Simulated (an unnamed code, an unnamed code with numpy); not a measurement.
# PbS: band edges, effective masses and transport, part 2 of 2

Aim: where do the bands of PbS have their extrema, how heavy are electrons and holes, and what Seebeck coefficient follows?

unnamed code; DFT r2SCAN, scalar-relativistic, plane waves, PAW; PAW set soft_1.

So far, gap on the ground-state mesh (eV): step 2 (a first look on a coarse mesh) 0.630; step 3 (relaxing the structure) 0.704; step 4 (tighter thresholds) 0.702. The relaxed cell has a = 5.975 Å (conventional setting).

**6. Curvature at the band edges**

The curvature is taken from levels at small steps around each extremum, in 13 directions and at two step lengths.

Input file input.yaml:

```yaml
crystal:
  lattice:
    - [0.0, 2.9874228451, 2.9874228451]
    - [2.9874228451, 0.0, 2.9874228451]
    - [2.9874228451, 2.9874228451, 0.0]
  atoms:
    - { symbol: S, position: [0.0, 0.0, 0.0] }
    - { symbol: Pb, position: [0.5, 0.5, 0.5] }
kpoints:
  mp_grid: { grid: [8, 8, 8] }
hamiltonian:
  xc: r2scan
  pseudopotentials: { kind: paw, paw: { folder: soft_1 } }
scf:
  occupations: { method: gaussian, width: 0.01 }
  n_extra_bands: 8
output:
  eigenvalues: true
  eigenstates:
    kpoints:
      - [0.0, 0.0, -0.5]
      - [0.0, 0.003803705, -0.496196295]
      - [0.003803705, 0.0, -0.496196295]
      - [0.003803705, 0.003803705, -0.5]
      - [0.002689626, 0.002689626, -0.494620749]
      - [-0.002689626, 0.002689626, -0.5]
      - [0.002689626, 0.005379251, -0.497310374]
      - [-0.002689626, 0.0, -0.497310374]
      [... 98 more points cut here ...]
checkpoint:
  read: start.run
  write: ck
  compress: false
  write_wavefunctions: false
  write_every: 100000
```

The run is started by

```
> dft run input.yaml --threads 4 --pin off --max-ram 9216MiB --backend cpu --events-out ev --progress --plain --runs-dir out
```

Numbers of over 12 decimals in the logs are rounded to 6 here.

The program printed:

```text
[...]
Crystal: 2 atoms, lattice volume = 53.324 Å³
Basis set: ecut = 500 eV, 1363 PW (Γ), exchange–correlation on 128×128×128 points (64 copies of the dense FFT grid, shifted against one another)
Bands: 18, of which v1, the nominal top of the filled ones, is band 10 counted from 1 (9 counted from 0)
Symmetry: 48 space group operations
[...]
k-points: 29 of 512
[...]
SCF iter   2: F=-12830.060202 eV  HF=-12830.060202 eV  |F-HF|=7.28e-12  |Δ(HF+E_count)|=   2.55e-8  Δρ=1.12e-7  dr2=3.27e-12  dr2_τ=6.44e-12  ethr=1.00e-12  ⟨swp⟩=6.8  Hψ=2149  notcnv=0
SCF 1 converged in 2 iterations: F = -12830.060202 eV  dr2 = 3.27e-12
[...]
SCF converged after 2 iterations
Free energy (F): -12830.060202 eV
[...]
Internal energy: -12830.060202 eV  (E = F + TS)
E sigma→0 (E₀):  -12830.060202 eV
Fermi energy:    8.433322 eV
[...]
--- Band table (eV; the first three rows and the last of 29) ---
  k-point 0: bands = [... 6 lower, 1.9615, 5.8799, 5.8799, 5.8799, 13.5966, 13.5966, 13.5966, 15.2552, ... 4 higher]
  k-point 1: bands = [... 6 lower, 1.4935, 5.9221, 5.9221, 6.2398, 12.3804, 12.8146, 12.8146, 15.1850, ... 4 higher]
  k-point 2: bands = [... 6 lower, 0.5026, 6.0404, 6.0404, 6.9408, 10.7307, 11.5935, 11.5935, 15.3673, ... 4 higher]
  k-point 28: bands = [... 6 lower, 0.0302, 3.6686, 3.6686, 7.0330, 10.5823, 13.1008, 13.1008, 16.6652, ... 4 higher]
```

Wall time 4.3 s (4 threads of AMD EPYC (Zen 3), shared host); peak memory 0.45 GiB.

Numbers from this step:

* gap: 0.7022 eV
* least direct gap at the extrema: 0.7022 eV

Principal masses from central differences at 0.008 and 0.03 1/Å; none where several bands meet, where no mass tensor could be fitted or where the gap at the point is too small for a parabola. Band extrema:

| band | point | k1 | k2 | k3 | valleys in the zone | degeneracy | E - E_VBM (eV) | direct gap there (eV) | m1 (m_e) | m2 (m_e) | m3 (m_e) | DOS mass of one valley (m_e) | conductivity mass (m_e) | non-parabolicity (1/eV) |
| --- | --- | --- | --- | --- | --- | --- | --- | --- | --- | --- | --- | --- | --- | --- |
| conduction | L | 0 | 0 | -0.5 | 4 | 1 | 0.7022 | 0.7022 | 0.168 | 0.168 | 0.187 | 0.174 | 0.174 | - |
| valence | L | 0 | 0 | -0.5 | 4 | 1 | 0 | 0.7022 | 0.127 | 0.127 | 0.232 | 0.155 | 0.149 | - |

Cartesian directions of the cell. Directional masses, by row:

| band | point | branch from the edge | offset from the edge (eV) | m along 100 (m_e) | m along 010 (m_e) | m along 001 (m_e) | m along 110 (m_e) | m along 101 (m_e) | m along 011 (m_e) | m along 111 (m_e) |
| --- | --- | --- | --- | --- | --- | --- | --- | --- | --- | --- |
| conduction | L | 1 | 0 | 0.174 | 0.174 | 0.174 | 0.18 | 0.168 | 0.168 | 0.17 |
| valence | L | 1 | 0 | 0.149 | 0.149 | 0.149 | 0.182 | 0.126 | 0.126 | 0.133 |

The band alignment (eV, zero at the valence-band maximum):

|  | energy (eV) |
| --- | --- |
| conduction L | 0.70 |
| valence L | 0.00 |

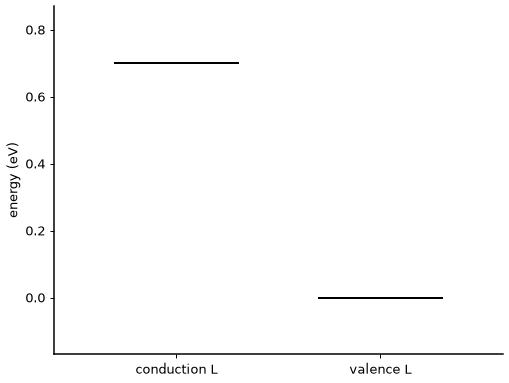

Band alignment.

The refined gap is 0.702 eV, within a few meV of the value on the ground-state mesh. Spin–orbit coupling is left out, and with these heavy atoms it can move the edges and change the masses.

**7. Boltzmann transport at constant relaxation time**

The bands are interpolated by star functions and summed on a fine mesh. With rigid bands and one relaxation time τ, the Seebeck coefficient is free of τ and the conductivities scale with it.

This step: DFT r2SCAN, scalar-relativistic, plane waves, PAW; PAW set soft_1 (unnamed code with numpy post-processing).

This step gave:

| Quantity | Value |
| --- | --- |
| hole density-of-states mass at 300 K | 0.418 m_e, all valleys |
| electron density-of-states mass at 300 K | 0.46 m_e, all valleys; rough where light |
| gap used | 0.7022 eV |

Rigid bands, constant relaxation time; rows that the mesh does not resolve are left out; x, y and z agree. Transport, by row, the first 40 of 46 rows:

| T (K) | doping (cm^-3, + holes) | mu - E_VBM (eV) | S x (uV/K) | sigma/tau x (1/(Ω m s)) | kappa_e/tau x (W/(m K s)) | S² sigma/tau x (W/(m K² s)) | R_H, B along z (cm³/C) | Lorenz number (1e-8 V²/K²) | conductivity mass (m_e) | minority/majority carriers | mean S with tau ~ 1/DOS (uV/K) |
| --- | --- | --- | --- | --- | --- | --- | --- | --- | --- | --- | --- |
| 300 | -1.00e21 | 1.202 | -25.7 | 8.29e19 | 6.05e14 | 5.45e10 | -0.00471 | 2.43 | 0.34 | 4.30e-23 | -6.1 |
| 300 | -3.00e20 | 0.976 | -42.5 | 3.02e19 | 2.18e14 | 5.46e10 | -0.0185 | 2.4 | 0.28 | 9.10e-19 | -13.5 |
| 300 | -1.00e20 | 0.8491 | -71.4 | 1.18e19 | 8.12e13 | 6.04e10 | -0.0595 | 2.29 | 0.238 | 3.70e-16 | -32.4 |
| 300 | -1.00e19 | 0.719 | -204.3 | 1.40e18 | 8.21e12 | 5.84e10 | -0.62 | 1.96 | 0.201 | 5.60e-13 | -154.2 |
| 300 | -3.00e18 | 0.6806 | -300.1 | 4.29e17 | 2.43e12 | 3.86e10 | -2.07 | 1.89 | 0.197 | 8.30e-12 | -246.5 |
| 300 | -1.00e18 | 0.6501 | -392.5 | 1.44e17 | 8.04e11 | 2.21e10 | -6.22 | 1.86 | 0.196 | 8.10e-11 | -337.5 |
| 300 | -1.00e17 | 0.5896 | -589.8 | 1.44e16 | 8.02e10 | 5.02e9 | -62.2 | 1.85 | 0.195 | 8.50e-9 | -534.2 |
| 300 | 1.00e17 | 0.1089 | 578.4 | 1.64e16 | 9.12e10 | 5.49e9 | 60.1 | 1.85 | 0.172 | 8.40e-9 | 519 |
| 300 | 1.00e18 | 0.0482 | 381.2 | 1.64e17 | 9.14e11 | 2.38e10 | 6 | 1.86 | 0.172 | 8.10e-11 | 322.2 |
| 300 | 3.00e18 | 0.0174 | 289.3 | 4.88e17 | 2.76e12 | 4.08e10 | 2 | 1.88 | 0.173 | 8.20e-12 | 230.9 |
| 300 | 1.00e19 | -0.0219 | 194.5 | 1.58e18 | 9.31e12 | 5.99e10 | 0.597 | 1.96 | 0.178 | 5.40e-13 | 138.6 |
| 300 | 1.00e20 | -0.1565 | 67.6 | 1.28e19 | 8.87e13 | 5.88e10 | 0.057 | 2.3 | 0.219 | 2.90e-16 | 24.8 |
| 300 | 3.00e20 | -0.2803 | 42.6 | 3.12e19 | 2.27e14 | 5.65e10 | 0.0172 | 2.43 | 0.271 | 8.20e-19 | 5.9 |
| 300 | 1.00e21 | -0.4639 | 40.6 | 8.10e19 | 6.32e14 | 1.34e11 | 0.00388 | 2.6 | 0.348 | 2.00e-22 | -11.6 |
| 600 | -1.00e21 | 1.193 | -51.6 | 8.20e19 | 1.19e15 | 2.19e11 | -0.00466 | 2.42 | 0.343 | 2.10e-12 | -12.5 |
| 600 | -3.00e20 | 0.9628 | -84 | 2.96e19 | 4.11e14 | 2.09e11 | -0.0184 | 2.32 | 0.286 | 6.10e-10 | -31.8 |
| 600 | -1.00e20 | 0.8284 | -134.4 | 1.12e19 | 1.45e14 | 2.03e11 | -0.059 | 2.16 | 0.251 | 2.50e-8 | -74.7 |
| 600 | -3.00e19 | 0.7299 | -214 | 3.64e18 | 4.42e13 | 1.67e11 | -0.202 | 2.02 | 0.232 | 5.50e-7 | -151.8 |
| 600 | -1.00e19 | 0.6611 | -300.1 | 1.25e18 | 1.47e13 | 1.13e11 | -0.612 | 1.96 | 0.225 | 6.30e-6 | -236.5 |
| 600 | -3.00e18 | 0.5945 | -400.5 | 3.80e17 | 4.46e12 | 6.09e10 | -2.05 | 1.96 | 0.223 | 7.60e-5 | -336.3 |
| 600 | -1.00e18 | 0.5364 | -493.1 | 1.27e17 | 1.62e12 | 3.09e10 | -6.13 | 2.13 | 0.222 | 7.00e-4 | -428.6 |
| 600 | -1.00e17 | 0.4201 | -583.4 | 1.45e16 | 1.52e12 | 4.93e9 | -46.7 | 17.5 | - | 0.062 | -518.5 |
| 600 | 1.00e17 | 0.2763 | 593.1 | 1.59e16 | 1.42e12 | 5.59e9 | 47.5 | 14.9 | - | 0.062 | 535 |
| 600 | 1.00e18 | 0.1599 | 484.7 | 1.41e17 | 1.81e12 | 3.31e10 | 5.94 | 2.14 | 0.2 | 7.00e-4 | 412.6 |
| 600 | 3.00e18 | 0.1017 | 392.1 | 4.20e17 | 5.07e12 | 6.46e10 | 1.98 | 2.01 | 0.201 | 7.50e-5 | 320 |
| 600 | 1.00e19 | 0.0347 | 292.3 | 1.38e18 | 1.68e13 | 1.18e11 | 0.593 | 2.02 | 0.204 | 6.20e-6 | 220.5 |
| 600 | 3.00e19 | -0.0347 | 207.7 | 3.98e18 | 5.02e13 | 1.72e11 | 0.196 | 2.1 | 0.212 | 5.40e-7 | 136.7 |
| 600 | 1.00e20 | -0.1337 | 132.5 | 1.20e19 | 1.64e14 | 2.10e11 | 0.0566 | 2.29 | 0.236 | 2.40e-8 | 62.4 |
| 600 | 3.00e20 | -0.2616 | 91 | 3.01e19 | 4.62e14 | 2.49e11 | 0.017 | 2.56 | 0.281 | 6.70e-10 | 18.8 |
| 600 | 1.00e21 | -0.4431 | 78.9 | 8.04e19 | 1.26e15 | 5.00e11 | 0.00391 | 2.62 | 0.351 | 6.00e-12 | -5.9 |
| 900 | -1.00e21 | 1.177 | -77.9 | 8.07e19 | 1.75e15 | 4.90e11 | -0.00458 | 2.41 | 0.349 | 1.20e-8 | -20.6 |
| 900 | -3.00e20 | 0.9402 | -122.9 | 2.86e19 | 5.84e14 | 4.32e11 | -0.0181 | 2.27 | 0.296 | 8.90e-7 | -54.9 |
| 900 | -1.00e20 | 0.7932 | -186.2 | 1.06e19 | 2.04e14 | 3.66e11 | -0.058 | 2.14 | 0.267 | 1.80e-5 | -113.7 |
| 900 | -3.00e19 | 0.6729 | -274.4 | 3.34e18 | 6.33e13 | 2.52e11 | -0.198 | 2.1 | 0.253 | 2.80e-4 | -200.8 |
| 900 | -1.00e19 | 0.5795 | -360.6 | 1.14e18 | 2.55e13 | 1.48e11 | -0.593 | 2.48 | 0.248 | 0.0028 | -286.7 |
| 900 | -3.00e18 | 0.4852 | -425.3 | 3.65e17 | 2.17e13 | 6.60e10 | -1.76 | 6.61 | 0.239 | 0.03 | -354.2 |
| 900 | -1.00e18 | 0.4133 | -334.4 | 1.70e17 | 3.57e13 | 1.91e10 | -2.65 | 23.3 | - | 0.19 | -280.2 |
| 900 | -1.00e17 | 0.3562 | -29.1 | 1.28e17 | 4.58e13 | 1.09e8 | -0.255 | 39.7 | - | 0.83 | -19.6 |
| 900 | 1.00e17 | 0.3418 | 67.7 | 1.29e17 | 4.56e13 | 5.91e8 | 0.743 | 39.4 | - | 0.83 | 61.7 |
| 900 | 1.00e18 | 0.2847 | 356.5 | 1.77e17 | 3.49e13 | 2.25e10 | 2.8 | 21.8 | - | 0.19 | 297 |

Mean of the diagonal. Seebeck coefficient against p-type doping:

| p-type doping (cm^-3) | 300 K (μV/K) | 600 K (μV/K) | 900 K (μV/K) |
| --- | --- | --- | --- |
| 1.0e17 | 578 | 593 | 67.7 |
| 1.0e18 | 381 | 485 | 356 |
| 3.0e18 | 289 | 392 | 432 |
| 1.0e19 | 194 | 292 | 364 |
| 3.0e19 | - | 208 | 279 |
| 1.0e20 | 67.6 | 132 | 196 |
| 3.0e20 | 42.6 | 91 | 143 |
| 1.0e21 | 40.6 | 78.9 | 111 |

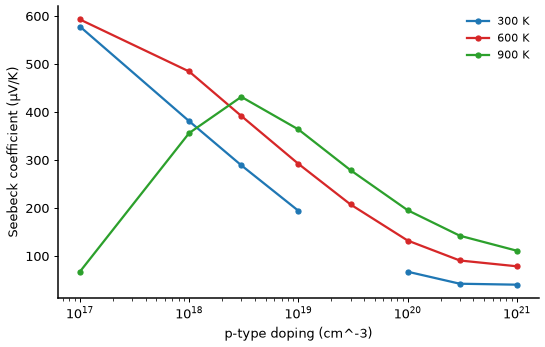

Seebeck coefficient against p-type doping.

The density of states has structure finer than the step of the table below, so its rows give means over 0.2 eV, whole bins alone (the curve runs from -1.5 to 2.2 eV). Peaks (eV: height): -1.06: 3.03.

Density of states against energy, zero at the valence-band maximum; means over each step:

| energy (eV) | density of states (states/eV/cell) |
| --- | --- |
| -1.4 | 0.970 |
| -1.2 | 1.41 |
| -1.0 | 1.79 |
| -0.8 | 0.964 |
| -0.6 | 0.700 |
| -0.4 | 0.230 |
| -0.2 | 0.0782 |
| 0.0 | 0.0107 |
| 0.2 | 0 |
| 0.4 | 0 |
| 0.6 | 1.5e-4 |
| 0.8 | 0.0419 |
| 1.0 | 0.121 |
| 1.2 | 0.227 |
| 1.4 | 0.378 |
| 1.6 | 0.656 |
| 1.8 | 0.845 |
| 2.0 | 0.979 |

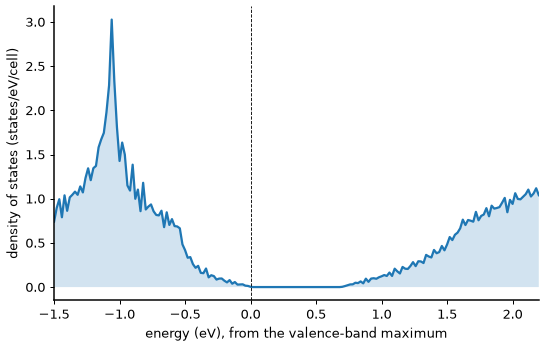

Density of states against energy.

The hot, lightly doped rows show conduction by both carriers. Its onset is set by the gap, which a semilocal level does not get right.

Settings: bands on 16×16×16 points, 940 star functions (5 a point), sums on 99×99×99; no shift of the gap.

The thermal density-of-states mass of electrons, 0.46 mₑ, agrees with 0.44 mₑ from the curvature and the valley count.

**8. Summary of results**

| Quantity | Value |
| --- | --- |
| gap | 0.702 eV, direct |
| valence-band maximum | L |
| conduction-band minimum | L |
| electron masses (mₑ) | 0.168, 0.168, 0.187 |
| electron valleys | 4 |
| hole masses (mₑ) | 0.127, 0.127, 0.232 |
| hole valleys | 4 |
| Seebeck coefficient at 300 K, n-type 1e19 cm⁻³ (x, y, z) | -204, -204, -204 µV/K |
| Seebeck coefficient at 300 K, p-type 1e19 cm⁻³ (x, y, z) | 194, 194, 194 µV/K |

In words: PbS has a direct gap of 0.70 eV at this level, from L to L, with conductivity masses of 0.17 mₑ (from the curvature) for electrons and 0.15 mₑ for holes. The conduction valley is nearly isotropic. At 1e20 cm⁻³ and 300 K the power factor over τ is about equal for electrons and holes. At low doping and high temperature, carriers excited across this gap cut the Seebeck coefficient and raise the Lorenz number. Between 1e17 and 1e18 cm⁻³ the Seebeck coefficient of holes falls by 197 µV/K, the (k/e) ln 10 = 198 µV/K a decade of a non-degenerate gas. Semilocal functionals usually give gaps that are too small, and light masses that are too light along with them. Spin–orbit coupling is left out, which can shift and split bands of the heavier elements. The PAW files were made for PBE, whichever functional acts on the valence electrons.

[Launcher and loader lines and one remark on files are left out of these logs.]

[Logs are printed without paths, hosts, clocks, repeated set-up lines and the standing remarks that a program may print on its own settings, such as how far it seeks lower states.]

[Hosts, paths, dates, database ids (printed as entryN), source tags and the programs' standing remarks are cut or masked in the printed files.]
